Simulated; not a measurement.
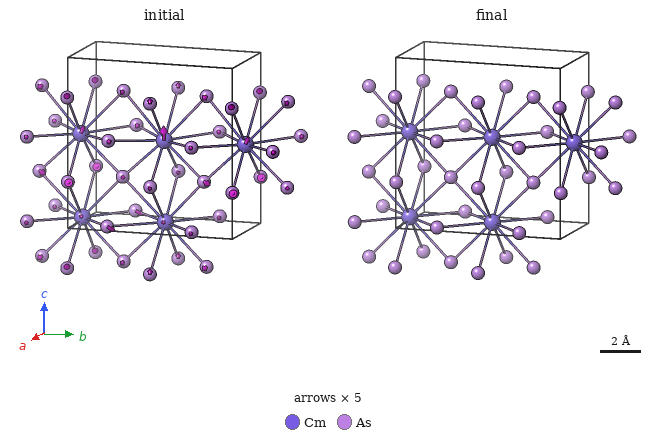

The structure of a crystal of CmAs₃ (built on the AuCu3 type) (coarse preliminary run) before (left) and after (right) a relaxation, at one scale. The purple arrows give the displacements, 5 times their true length.

Style: ball-and-stick. Shown: the cell of the calculation, reduced to other axes (origin shifted), slightly off an axis. Lengths and directions refer to the drawn axes.

Case: atoms moved at random (sigma 0.05 Å), then relaxed at fixed volume.

Computed with an electronic-structure code, DFT PBE, scalar-relativistic, plane waves, PAW.

Input
```yaml
crystal:
  lattice:
    - [8.740355518, 0.0, 0.0]
    - [0.0, 8.740355518, 0.0]
    - [0.0, 0.0, 4.370177759]
  atoms:
    - { symbol: Cm, position: [0.0041090532, 0.0015480709, -0.0076385209], spin: 7.17 }
    - { symbol: As, position: [-0.0017332251, 0.2535065993, 0.4918116778] }
    - { symbol: As, position: [0.2394803413, 0.2527464989, -0.0080508925] }
    - { symbol: As, position: [0.2496850511, 0.0045813291, 0.4902423302] }
    - { symbol: Cm, position: [-0.0038372568, 0.4791287229, -0.017619992], spin: 7.17 }
    - { symbol: As, position: [-0.001592901, 0.7424972376, 0.5011105626] }
    - { symbol: As, position: [0.2511589193, 0.7527544657, -0.0316533246] }
    - { symbol: As, position: [0.2483533599, 0.4995441344, 0.4872135084] }
    - { symbol: Cm, position: [0.5019217065, -0.0012084439, -0.0012348428], spin: 7.17 }
    - { symbol: As, position: [0.5034042088, 0.2550587301, 0.5254943857] }
    - { symbol: As, position: [0.7480299403, 0.2521508508, 0.0070533253] }
    - { symbol: As, position: [0.7381913713, 0.0060252112, 0.5012375543] }
    - { symbol: Cm, position: [0.4943758817, 0.4900773983, 0.0104196374], spin: 7.17 }
    - { symbol: As, position: [0.4927883932, 0.7447520174, 0.48569543] }
    - { symbol: As, position: [0.7522379372, 0.7555636523, -0.0019221583] }
    - { symbol: As, position: [0.7460912686, 0.5089326616, 0.5073552412] }
basis:
  ecutwfc: 420
  ecutrho_ratio: 4
kpoints:
  mp_grid: { grid: [3, 3, 6] }
hamiltonian:
  xc: pbe
scf:
  occupations: { method: gaussian, width: 0.05 }
  lower_state_search: "off"
output:
  forces: true
  stress: true
  eigenvalues: true
  populations: true
magnetization:
  spin_polarized: true
relax:
  f_tol: 0.02
  max_steps: 80
  cell: { stress_tol: 0.2, fix: [volume] }
checkpoint:
  read: start.run
  write: ck
  compress: false
  write_wavefunctions: false
  write_every: 100000
```

Launched with:
```bash
dft run input.yaml --threads 2 --pin off --max-ram 3072MiB --backend cpu --events-out ev --progress --plain --runs-dir out
```

> Summarise the run.

The run was cut off at its time limit before the relaxation converged, so the last structure is only a point on the way. The largest move relative to the cell is that of Cm5, 0.17 Å along [1 0 2]. By element the largest moves are Cm 0.17 Å, As 0.12 Å. The drawn cell changes at constant volume: a 4.370 → 4.369 Å (0.0 %), b 8.740 → 8.743 Å (0.0 %), c 8.740 → 8.739 Å (0.0 %). Among the contacts that change: As2–Cm5 2.913 → 3.089 Å, Cm5–As7 3.270 → 3.099 Å, Cm5–As11 2.941 → 3.083 Å, As10–Cm13 2.952 → 3.094 Å. Bond angles that change, for instance: Cm5–As2–Cm5 95.9° → 90.0°, Cm5–As16–Cm13 172.1° → 177.9°, Cm5–As8–Cm13 174.9° → 179.8°. The space group stays P1 (No. 1). The energy falls by 15.0 meV per atom in 2 geometry steps. The largest force component goes from 0.96 to 0.066 eV/Å. The pressure goes from 0.41 to 0.03 GPa. The run took 44 min on 2 threads of Arm Neoverse N1, on a shared host, peak memory 2.4 GiB.
